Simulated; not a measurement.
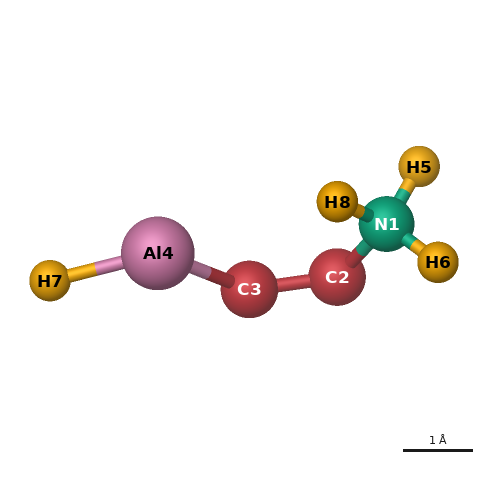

Numbered structure. The computed structure is the end point of a PBE-D4/def2-SVP optimisation. No frequency run is at hand to confirm it as a minimum.

**How are the neighbours of atom 4 arranged?**

Al4 has 2 neighbours (C3 at 1.92, H7 at 1.62 Å); the arrangement is bent.

**How are the neighbours of atom 2 arranged?**

C2 has 2 neighbours (N1 at 1.47, C3 at 1.29 Å); the arrangement is bent.

**How are the neighbours of atom 3 arranged?**

C3 has 2 neighbours (C2 at 1.29, Al4 at 1.92 Å); the arrangement is bent.

**How are the neighbours of atom 1 arranged?**

N1 has 4 neighbours (C2 at 1.47, H5 at 1.04, H6 at 1.04, H8 at 1.09 Å); the arrangement is tetrahedral.

**What is the dihedral angle N1–C2–C3–Al4?**

0° in size, that is syn (eclipsed).

A run of the calculation behind this (8 atoms in its input) took 29 s on 2 threads of Arm Neoverse V1. The host was shared, so the time is rough. The program was a development build.
